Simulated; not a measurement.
# Geometry relaxation, with input and output: C4H10O2

- system: C4H10O2 (1,3-butanediol), SMILES CC(O)CCO
- method: HF/6-31G*, RHF

The geometry comes from this level: PBE0-D4/def2-TZVP. Figures and captions count atoms from 1; the log counts them from 0 in places.

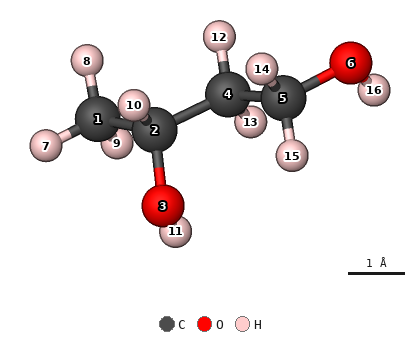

**Figure 1.** The starting structure (ball-and-stick view, seen at a tilt; atoms are numbered from 1 in the order of the input). Bond lengths as drawn: C–C 1.52 Å, C–H 1.09 to 1.10 Å, C–O 1.41 to 1.42 Å and H–O 0.96 Å.

### Summary

```csv
quantity,value
outcome,converged
total energy,−306.996030 hartree
basis functions,110
largest force,0.000 eV/Å
SCF solution under orbital rotations,stable
HOMO,−11.35 eV
LUMO,5.74 eV
dipole moment,2.55 D
hardware,"1 thread of Arm Neoverse V2, 24 GiB of memory available, shared host"
wall time,23 s
peak memory,0.24 GiB
```

### The input
```yaml
crystal:
  periodic: [false, false, false]
  atoms:
    - {symbol: C, position_ang: [-0.418860, -0.581280, 1.978750]}
    - {symbol: C, position_ang: [0.094500, -0.718270, 0.559200]}
    - {symbol: O, position_ang: [-0.623630, -1.716290, -0.151000]}
    - {symbol: C, position_ang: [0.087210, 0.608550, -0.184930]}
    - {symbol: C, position_ang: [0.722400, 0.525190, -1.559540]}
    - {symbol: O, position_ang: [0.746290, 1.771080, -2.227320]}
    - {symbol: H, position_ang: [-0.412670, -1.550200, 2.480980]}
    - {symbol: H, position_ang: [0.195370, 0.113830, 2.555720]}
    - {symbol: H, position_ang: [-1.445410, -0.198460, 1.981730]}
    - {symbol: H, position_ang: [1.122450, -1.097200, 0.588160]}
    - {symbol: H, position_ang: [-1.557830, -1.489380, -0.116170]}
    - {symbol: H, position_ang: [0.615610, 1.364660, 0.404720]}
    - {symbol: H, position_ang: [-0.952960, 0.953970, -0.277710]}
    - {symbol: H, position_ang: [1.768700, 0.222150, -1.463490]}
    - {symbol: H, position_ang: [0.218360, -0.241100, -2.159790]}
    - {symbol: H, position_ang: [-0.159530, 2.032720, -2.409290]}
basis:
  gaussian:
    orbitals: "6-31G*"
hamiltonian:
  xc: hf
relax:
  f_tol: 0.002
output: {orbitals: {seedname: orbitals}}
```

Launch command:
```bash
dft run run.yaml --threads 1 --pin off --max-ram 3480MiB --events-out events.jsonl --progress --plain --runs-dir runs
```

### The program's output
```
The last accepted step is kept in runs//last_step.txt (removed where the run ends without a failure and the disk answers)
Functional definition: HF
  name "HF"
  exchange = exact_x
  correlation = 0
1282 factors; integrals over basis functions are off by at most 3.8e-4 eV
mean field evaluation 1: about -8349.5867 eV, gradient 4.2e1 eV
mean field evaluation 2: about -8349.6894 eV, gradient 4.2e1 eV
mean field evaluation 4: about -8353.6999 eV, gradient 4.5e0 eV
mean field evaluation 8: about -8353.7552 eV, gradient 1.1e-4 eV
mean field -8353.75516434 eV, -306.9948399108 hartree, gradient 1.1e-5 eV, S^2 0.000000; 0 other end points of the search recorded, 0 dependent functions left out
the calculation of the forces begins
reference -8353.75516434 eV, -306.9948399108 hartree; 25, 25 occupied and 85, 85 virtual orbitals, 1282 factors
relax step   1: F+E_penalty+E_count = -8353.75516434 eV  Δ(F+E_penalty+E_count) = +0.000e0 eV  max|allowed force component| = 8.162e-1 eV/Å  Δτ_max = 0.0000 Å  (32 SCF iters, accepted)
these checks for a lower state are left out or cut short: starts, cluster_reference, orbital_swaps, neighbouring_geometries, increment
1282 factors; integrals over basis functions are off by at most 3.7e-4 eV
mean field evaluation 16: about -8353.7841 eV, gradient 7.6e-4 eV
mean field -8353.78412879 eV, -306.9959043349 hartree, gradient 1.9e-5 eV, S^2 0.000000; 0 other end points of the search recorded, 0 dependent functions left out
the calculation of the forces begins
reference -8353.78412879 eV, -306.9959043349 hartree; 25, 25 occupied and 85, 85 virtual orbitals, 1282 factors
relax step   2: F+E_penalty+E_count = -8353.78412879 eV  Δ(F+E_penalty+E_count) = -2.896e-2 eV  max|allowed force component| = 2.517e-1 eV/Å  Δτ_max = 0.0217 Å  (32 SCF iters, accepted)
these checks for a lower state are left out or cut short: starts, cluster_reference, orbital_swaps, neighbouring_geometries, increment
1282 factors; integrals over basis functions are off by at most 3.7e-4 eV
mean field -8353.78699595 eV, -306.9960097010 hartree, gradient 1.9e-5 eV, S^2 0.000000; 0 other end points of the search recorded, 0 dependent functions left out
the calculation of the forces begins
reference -8353.78699595 eV, -306.9960097010 hartree; 25, 25 occupied and 85, 85 virtual orbitals, 1282 factors
relax step   3: F+E_penalty+E_count = -8353.78699595 eV  Δ(F+E_penalty+E_count) = -2.867e-3 eV  max|allowed force component| = 5.851e-2 eV/Å  Δτ_max = 0.0129 Å  (32 SCF iters, accepted)
these checks for a lower state are left out or cut short: starts, cluster_reference, orbital_swaps, neighbouring_geometries, increment
1282 factors; integrals over basis functions are off by at most 3.7e-4 eV
mean field evaluation 32: about -8353.7874 eV, gradient 1.9e-5 eV
mean field -8353.78744497 eV, -306.9960262020 hartree, gradient 1.9e-5 eV, S^2 0.000000; 0 other end points of the search recorded, 0 dependent functions left out
the calculation of the forces begins
reference -8353.78744497 eV, -306.9960262020 hartree; 25, 25 occupied and 85, 85 virtual orbitals, 1282 factors
relax step   4: F+E_penalty+E_count = -8353.78744497 eV  Δ(F+E_penalty+E_count) = -4.490e-4 eV  max|allowed force component| = 3.088e-2 eV/Å  Δτ_max = 0.0232 Å  (32 SCF iters, accepted)
these checks for a lower state are left out or cut short: starts, cluster_reference, orbital_swaps, neighbouring_geometries, increment
1282 factors; integrals over basis functions are off by at most 3.7e-4 eV
mean field -8353.78746727 eV, -306.9960270215 hartree, gradient 1.9e-5 eV, S^2 0.000000; 0 other end points of the search recorded, 0 dependent functions left out
the calculation of the forces begins
reference -8353.78746727 eV, -306.9960270215 hartree; 25, 25 occupied and 85, 85 virtual orbitals, 1282 factors
relax step   5: F+E_penalty+E_count = -8353.78746727 eV  Δ(F+E_penalty+E_count) = -2.230e-5 eV  max|allowed force component| = 1.024e-2 eV/Å  Δτ_max = 0.0167 Å  (32 SCF iters, accepted)
these checks for a lower state are left out or cut short: starts, cluster_reference, orbital_swaps, neighbouring_geometries, increment
1282 factors; integrals over basis functions are off by at most 3.7e-4 eV
mean field -8353.78754500 eV, -306.9960298781 hartree, gradient 2.5e-5 eV, S^2 0.000000; 0 other end points of the search recorded, 0 dependent functions left out
the calculation of the forces begins
reference -8353.78754500 eV, -306.9960298781 hartree; 25, 25 occupied and 85, 85 virtual orbitals, 1282 factors
relax step   6: F+E_penalty+E_count = -8353.78754500 eV  Δ(F+E_penalty+E_count) = -7.773e-5 eV  max|allowed force component| = 7.250e-3 eV/Å  Δτ_max = 0.0084 Å  (24 SCF iters, accepted)
these checks for a lower state are left out or cut short: starts, cluster_reference, orbital_swaps, neighbouring_geometries, increment
1282 factors; integrals over basis functions are off by at most 3.7e-4 eV
mean field -8353.78755387 eV, -306.9960302040 hartree, gradient 9.1e-6 eV, S^2 0.000000; 0 other end points of the search recorded, 0 dependent functions left out
the calculation of the forces begins
reference -8353.78755387 eV, -306.9960302040 hartree; 25, 25 occupied and 85, 85 virtual orbitals, 1282 factors
relax step   7: F+E_penalty+E_count = -8353.78755387 eV  Δ(F+E_penalty+E_count) = -8.868e-6 eV  max|allowed force component| = 2.462e-3 eV/Å  Δτ_max = 0.0027 Å  (24 SCF iters, accepted)
these checks for a lower state are left out or cut short: starts, cluster_reference, orbital_swaps, neighbouring_geometries, increment
1282 factors; integrals over basis functions are off by at most 3.7e-4 eV
mean field -8353.78755502 eV, -306.9960302465 hartree, gradient 4.0e-5 eV, S^2 0.000000; 0 other end points of the search recorded, 0 dependent functions left out
the calculation of the forces begins
reference -8353.78755502 eV, -306.9960302465 hartree; 25, 25 occupied and 85, 85 virtual orbitals, 1282 factors
relax step   8: F+E_penalty+E_count = -8353.78755502 eV  Δ(F+E_penalty+E_count) = -1.158e-6 eV  max|allowed force component| = 4.374e-4 eV/Å  Δτ_max = 0.0007 Å  (20 SCF iters, accepted)
1282 factors; integrals over basis functions are off by at most 3.7e-4 eV
mean field evaluation 64: about -8353.7874 eV, gradient 1.9e-1 eV
```

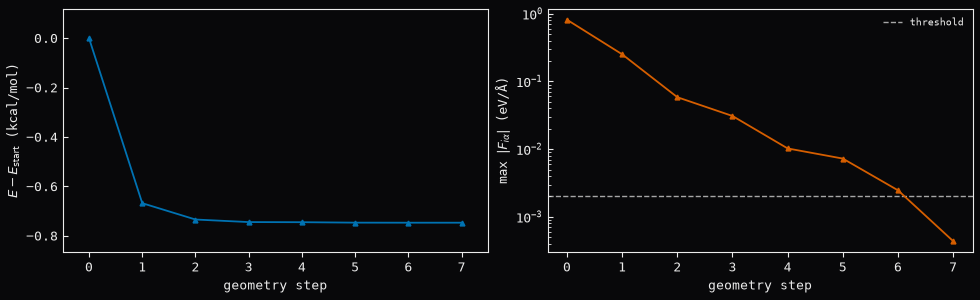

**Figure 2.** Progress of the relaxation, step by step (the first geometry is step 0 here and step 1 in the log).

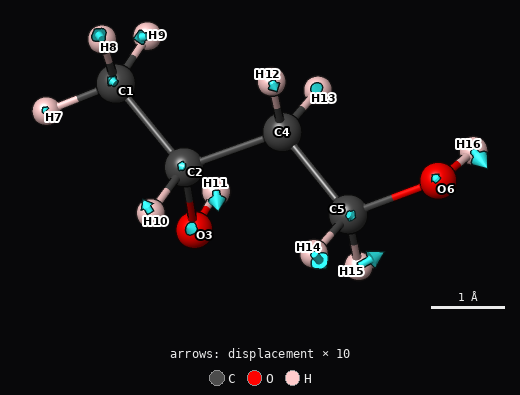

**Figure 3.** The starting structure with the displacements as teal arrows, magnified 10 times (ball-and-stick view, seen at a tilt). The two geometries are laid on each other by the best rigid fit. After 7 geometry steps the energy has fallen by 0.75 kcal/mol. Largest force component: 0.82 eV/Å at the start, 0.00044 eV/Å at the end. The atom that moves furthest after the best rigid fit is H15 (0.045 Å). By element the largest moves are H 0.045 Å, O 0.021 Å, C 0.018 Å. Distances before and after: O3–H11 0.962 → 0.948 Å, C2–H10 1.096 → 1.084 Å, C2–O3 1.420 → 1.411 Å, C5–O6 1.414 → 1.405 Å. (Atoms are counted from 1 in the order of the input.)

```
mean field -8353.78755502 eV, -306.9960302465 hartree, gradient 4.0e-5 eV, S^2 0.000000; 1 other end points of the search recorded, 0 dependent functions left out
the calculation of the forces begins
reference -8353.78755502 eV, -306.9960302465 hartree; 25, 25 occupied and 85, 85 virtual orbitals, 1282 factors
Total energy: -8353.78755502 eV, -306.9960302465 hartree
Atom 0 at    -0.427269    -0.585252     1.993886 Å, force     0.000080    -0.000039    -0.000025 eV/Å
Atom 1 at     0.100406    -0.718406     0.570104 Å, force    -0.000063     0.000079     0.000437 eV/Å
Atom 2 at    -0.607836    -1.712339    -0.137410 Å, force     0.000048     0.000186    -0.000104 eV/Å
Atom 3 at     0.089795     0.611258    -0.183009 Å, force     0.000071    -0.000117    -0.000250 eV/Å
Atom 4 at     0.713426     0.523985    -1.571942 Å, force     0.000175    -0.000000    -0.000078 eV/Å
Atom 5 at     0.747427     1.773582    -2.213773 Å, force     0.000067     0.000101    -0.000095 eV/Å
Atom 6 at    -0.413132    -1.549400     2.489428 Å, force    -0.000075    -0.000089     0.000003 eV/Å
Atom 7 at     0.173195     0.109262     2.572265 Å, force     0.000025     0.000170     0.000027 eV/Å
Atom 8 at    -1.451651    -0.218200     1.994785 Å, force    -0.000122    -0.000093     0.000014 eV/Å
Atom 9 at     1.118610    -1.088889     0.609966 Å, force     0.000039    -0.000087     0.000143 eV/Å
Atom 10 at    -1.532121    -1.500240    -0.134860 Å, force     0.000004    -0.000078    -0.000100 eV/Å
Atom 11 at     0.626474     1.362060     0.389908 Å, force     0.000094    -0.000085    -0.000098 eV/Å
Atom 12 at    -0.940082     0.963136    -0.268752 Å, force    -0.000102     0.000018     0.000145 eV/Å
Atom 13 at     1.744908     0.203738    -1.493656 Å, force    -0.000005    -0.000017    -0.000065 eV/Å
Atom 14 at     0.191859    -0.210025    -2.177444 Å, force    -0.000112    -0.000070     0.000012 eV/Å
Atom 15 at    -0.134007     2.035699    -2.439476 Å, force    -0.000124     0.000122     0.000034 eV/Å
Dipole moment:    -0.455750     0.084788     0.260364 e Å
```

### Trajectory as extended XYZ (Å, eV, eV/Å), 8 frames, from step=1 to step=8
```
16
Properties=species:S:1:pos:R:3:forces:R:3 step=1 energy=-8353.75516
C    -0.4189   -0.5813    1.9788   -0.1851  -0.0018   0.4213
C     0.0945   -0.7183    0.5592    0.4783  -0.5095  -0.2155
O    -0.6236   -1.7163   -0.1510   -0.6321   0.5345   0.2664
C     0.0872    0.6086   -0.1849   -0.2332   0.4641   0.1751
C     0.7224    0.5252   -1.5595    0.3739  -0.2035  -0.4654
O     0.7463    1.7711   -2.2273   -0.8162  -0.1763   0.0980
H    -0.4127   -1.5502    2.4810   -0.0139   0.2436  -0.1135
H     0.1954    0.1138    2.5557   -0.1538  -0.1792  -0.1361
H    -1.4454   -0.1985    1.9817    0.2339  -0.1035   0.0402
H     1.1224   -1.0972    0.5882   -0.3786   0.1257   0.0126
H    -1.5578   -1.4894   -0.1162    0.6871  -0.2612  -0.0912
H     0.6156    1.3647    0.4047   -0.1541  -0.1978  -0.1697
H    -0.9530    0.9540   -0.2777    0.2630  -0.0500   0.0115
H     1.7687    0.2221   -1.4635   -0.3557   0.1134  -0.0611
H     0.2184   -0.2411   -2.1598    0.1787   0.3380   0.1421
H    -0.1595    2.0327   -2.4093    0.7080  -0.1366   0.0852
16
Properties=species:S:1:pos:R:3:forces:R:3 step=2 energy=-8353.78413
C    -0.4235   -0.5860    1.9886   -0.0423   0.0636   0.1570
C     0.0981   -0.7163    0.5659    0.0563  -0.2517  -0.1404
O    -0.6225   -1.7079   -0.1411   -0.1132   0.1636   0.0898
C     0.0889    0.6097   -0.1894   -0.0632   0.1417   0.1415
C     0.7245    0.5234   -1.5692    0.1185  -0.0104  -0.1878
O     0.7408    1.7700   -2.2240   -0.1975  -0.0752   0.0565
H    -0.4180   -1.5518    2.4842    0.0098   0.0415  -0.0465
H     0.1856    0.1019    2.5686   -0.0298  -0.0320  -0.0224
H    -1.4457   -0.2076    1.9962    0.0583  -0.0236  -0.0113
H     1.1165   -1.0960    0.5987   -0.1024   0.0518   0.0065
H    -1.5475   -1.4871   -0.1160    0.1487  -0.0804  -0.0380
H     0.6147    1.3648    0.3918   -0.0173  -0.0374  -0.0582
H    -0.9441    0.9578   -0.2832    0.0717  -0.0367  -0.0036
H     1.7641    0.2236   -1.4817   -0.0946   0.0235  -0.0005
H     0.2215   -0.2266   -2.1756    0.0341   0.0692   0.0613
H    -0.1533    2.0280   -2.4138    0.1628  -0.0076  -0.0038
16
Properties=species:S:1:pos:R:3:forces:R:3 step=3 energy=-8353.78700
C    -0.4242   -0.5835    1.9912   -0.0175  -0.0179   0.0140
C     0.0968   -0.7198    0.5661   -0.0007  -0.0160  -0.0276
O    -0.6198   -1.7105   -0.1407    0.0533   0.0585   0.0505
C     0.0898    0.6102   -0.1860   -0.0118  -0.0086  -0.0083
C     0.7220    0.5239   -1.5703    0.0069   0.0420  -0.0248
O     0.7404    1.7705   -2.2198    0.0155  -0.0285   0.0303
H    -0.4159   -1.5484    2.4846   -0.0022  -0.0121   0.0134
H     0.1828    0.1050    2.5697    0.0086   0.0025  -0.0100
H    -1.4456   -0.2087    1.9967   -0.0085   0.0024  -0.0024
H     1.1128   -1.0954    0.6020    0.0168  -0.0085   0.0007
H    -1.5428   -1.4957   -0.1245   -0.0390  -0.0074  -0.0137
H     0.6191    1.3637    0.3901    0.0083  -0.0065   0.0065
H    -0.9405    0.9582   -0.2788   -0.0113   0.0042  -0.0020
H     1.7576    0.2206   -1.4850    0.0154  -0.0076   0.0002
H     0.2149   -0.2204   -2.1747   -0.0133  -0.0154  -0.0031
H    -0.1474    2.0301   -2.4205   -0.0205   0.0188  -0.0239
16
Properties=species:S:1:pos:R:3:forces:R:3 step=4 energy=-8353.78744
C    -0.4264   -0.5850    1.9937   -0.0003   0.0003  -0.0024
C     0.0994   -0.7189    0.5690   -0.0093   0.0116   0.0089
O    -0.6101   -1.7121   -0.1372   -0.0306  -0.0136  -0.0174
C     0.0892    0.6111   -0.1836    0.0004   0.0078   0.0029
C     0.7156    0.5256   -1.5717    0.0057  -0.0027   0.0179
O     0.7455    1.7756   -2.2134   -0.0021  -0.0309   0.0076
H    -0.4173   -1.5500    2.4877    0.0015   0.0006  -0.0005
H     0.1784    0.1052    2.5726    0.0009   0.0013   0.0007
H    -1.4488   -0.2120    1.9962    0.0032  -0.0032  -0.0018
H     1.1168   -1.0910    0.6070    0.0117   0.0029   0.0065
H    -1.5352   -1.5019   -0.1324    0.0215   0.0031   0.0034
H     0.6250    1.3617    0.3906   -0.0021  -0.0020  -0.0011
H    -0.9410    0.9632   -0.2695    0.0105  -0.0073  -0.0055
H     1.7484    0.2099   -1.4900   -0.0062  -0.0009  -0.0073
H     0.1980   -0.2112   -2.1776    0.0072   0.0094   0.0007
H    -0.1374    2.0298   -2.4414   -0.0120   0.0237  -0.0127
16
Properties=species:S:1:pos:R:3:forces:R:3 step=5 energy=-8353.78747
C    -0.4245   -0.5852    1.9946   -0.0015   0.0012   0.0033
C     0.0983   -0.7179    0.5691    0.0033   0.0075  -0.0015
O    -0.6099   -1.7133   -0.1360   -0.0095  -0.0041  -0.0065
C     0.0843    0.6115   -0.1850    0.0043  -0.0070   0.0033
C     0.7134    0.5238   -1.5715   -0.0035  -0.0102   0.0037
O     0.7551    1.7731   -2.2127    0.0004   0.0057   0.0034
H    -0.4059   -1.5489    2.4908   -0.0017  -0.0008  -0.0016
H     0.1764    0.1111    2.5702    0.0009   0.0009   0.0000
H    -1.4498   -0.2208    1.9994   -0.0018   0.0000  -0.0016
H     1.1172   -1.0869    0.6057    0.0002   0.0019   0.0036
H    -1.5346   -1.5024   -0.1334    0.0078   0.0018   0.0028
H     0.6171    1.3647    0.3885    0.0002  -0.0011   0.0004
H    -0.9467    0.9595   -0.2739    0.0029   0.0002   0.0006
H     1.7431    0.1993   -1.4883    0.0015   0.0009  -0.0044
H     0.1915   -0.2076   -2.1799    0.0027  -0.0046   0.0004
H    -0.1249    2.0401   -2.4375   -0.0061   0.0077  -0.0060
16
Properties=species:S:1:pos:R:3:forces:R:3 step=6 energy=-8353.78754
C    -0.4264   -0.5854    1.9942    0.0000  -0.0003  -0.0002
C     0.0997   -0.7185    0.5698   -0.0006   0.0025   0.0010
O    -0.6090   -1.7127   -0.1368    0.0029   0.0018  -0.0007
C     0.0882    0.6111   -0.1834   -0.0023  -0.0012  -0.0028
C     0.7135    0.5241   -1.5716   -0.0016   0.0073  -0.0048
O     0.7490    1.7740   -2.2132    0.0042  -0.0072   0.0043
H    -0.4118   -1.5496    2.4896   -0.0005  -0.0003  -0.0001
H     0.1749    0.1089    2.5721    0.0004   0.0005  -0.0004
H    -1.4506   -0.2180    1.9965   -0.0001  -0.0006  -0.0006
H     1.1181   -1.0885    0.6085    0.0002  -0.0024   0.0016
H    -1.5332   -1.5004   -0.1343   -0.0009   0.0005   0.0005
H     0.6235    1.3627    0.3898    0.0003  -0.0007   0.0005
H    -0.9420    0.9618   -0.2702    0.0007   0.0005   0.0005
H     1.7448    0.2036   -1.4917    0.0010   0.0007  -0.0013
H     0.1928   -0.2097   -2.1781   -0.0003   0.0014   0.0013
H    -0.1316    2.0367   -2.4411   -0.0033  -0.0026   0.0013
16
Properties=species:S:1:pos:R:3:forces:R:3 step=7 energy=-8353.78755
C    -0.4270   -0.5853    1.9940   -0.0002   0.0002  -0.0005
C     0.1002   -0.7184    0.5700   -0.0004  -0.0005  -0.0018
O    -0.6082   -1.7123   -0.1374    0.0002  -0.0004   0.0006
C     0.0894    0.6112   -0.1832    0.0025   0.0008   0.0016
C     0.7136    0.5241   -1.5718   -0.0013  -0.0017  -0.0005
O     0.7476    1.7736   -2.2137    0.0000   0.0013   0.0000
H    -0.4130   -1.5495    2.4894    0.0001  -0.0001  -0.0001
H     0.1738    0.1090    2.5723   -0.0001   0.0000  -0.0001
H    -1.4513   -0.2179    1.9953   -0.0005   0.0000   0.0001
H     1.1184   -1.0889    0.6096    0.0000   0.0005   0.0004
H    -1.5325   -1.5003   -0.1345   -0.0003   0.0002   0.0000
H     0.6257    1.3621    0.3899    0.0000   0.0008   0.0003
H    -0.9405    0.9630   -0.2693    0.0001  -0.0007   0.0002
H     1.7451    0.2040   -1.4931    0.0000   0.0003   0.0001
H     0.1924   -0.2100   -2.1775   -0.0002  -0.0008  -0.0005
H    -0.1337    2.0356   -2.4398    0.0001  -0.0001   0.0001
16
Properties=species:S:1:pos:R:3:forces:R:3 step=8 energy=-8353.78756
C    -0.4273   -0.5853    1.9939    0.0001   0.0000   0.0000
C     0.1004   -0.7184    0.5701   -0.0001   0.0001   0.0004
O    -0.6078   -1.7123   -0.1374    0.0000   0.0002  -0.0001
C     0.0898    0.6113   -0.1830    0.0001  -0.0001  -0.0003
C     0.7134    0.5240   -1.5719    0.0002   0.0000  -0.0001
O     0.7474    1.7736   -2.2138    0.0001   0.0001  -0.0001
H    -0.4131   -1.5494    2.4894   -0.0001  -0.0001   0.0000
H     0.1732    0.1093    2.5723    0.0000   0.0002   0.0000
H    -1.4517   -0.2182    1.9948   -0.0001  -0.0001   0.0000
H     1.1186   -1.0889    0.6100    0.0000  -0.0001   0.0001
H    -1.5321   -1.5002   -0.1349    0.0000  -0.0001  -0.0001
H     0.6265    1.3621    0.3899    0.0001  -0.0001  -0.0001
H    -0.9401    0.9631   -0.2688   -0.0001   0.0000   0.0001
H     1.7449    0.2037   -1.4937    0.0000   0.0000  -0.0001
H     0.1919   -0.2100   -2.1774   -0.0001  -0.0001   0.0000
H    -0.1340    2.0357   -2.4395   -0.0001   0.0001   0.0000
```

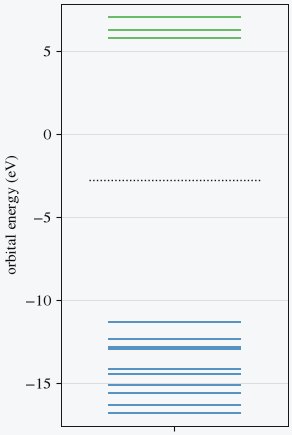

**Figure 4.** Orbital energies near the frontier; the dotted line parts filled from empty levels, and levels within 0.02 eV of each other stand side by side. Highest filled −11.35 eV, lowest empty 5.74 eV, 17.09 eV apart.
